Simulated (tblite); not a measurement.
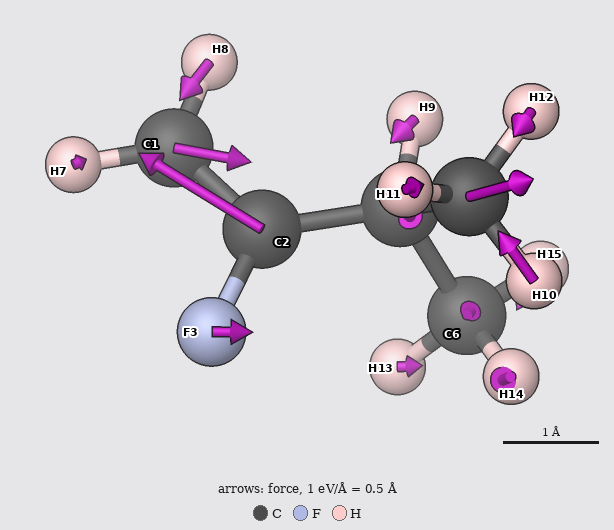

Starting geometry of C5H9F with the computed forces as purple arrows. The picture is a ball-and-stick view, seen from a free direction.

The calculation used GFN2-xTB geometry optimisation, gas phase in tblite. 

### What follows when this structure is relaxed?

It isn't relaxed: the largest force vector, on a C atom, is 3.22 eV/Å. The final displacements have little in common with the starting forces (cosine between the two patterns 0.26). The largest moves after the best rigid fit, 0.90 Å, are those of H atoms. By element the largest moves are H 0.90 Å, F 0.36 Å, C 0.18 Å. Near-neighbour distances that change, for instance: C–H 1.130 → 1.088 Å, C–C 1.360 → 1.319 Å, C–C 1.494 → 1.531 Å, C–H 1.108 → 1.073 Å. Among the angles between lasting bonds that change: F–C–C 123.4° → 113.1°, C–C–C 122.5° → 128.0°, C–C–C 105.5° → 110.7°. Groups turn about C–C by about 50°, C–C by about 40°. After 80 geometry steps the energy has fallen by 0.701 eV.

Timing: the GFN2-xTB geometry optimisation behind this (15 atoms in its input) took 0.27 s of wall time on one thread of Arm Neoverse V2, with a peak memory of 0.18 GiB. The host was shared with other jobs.
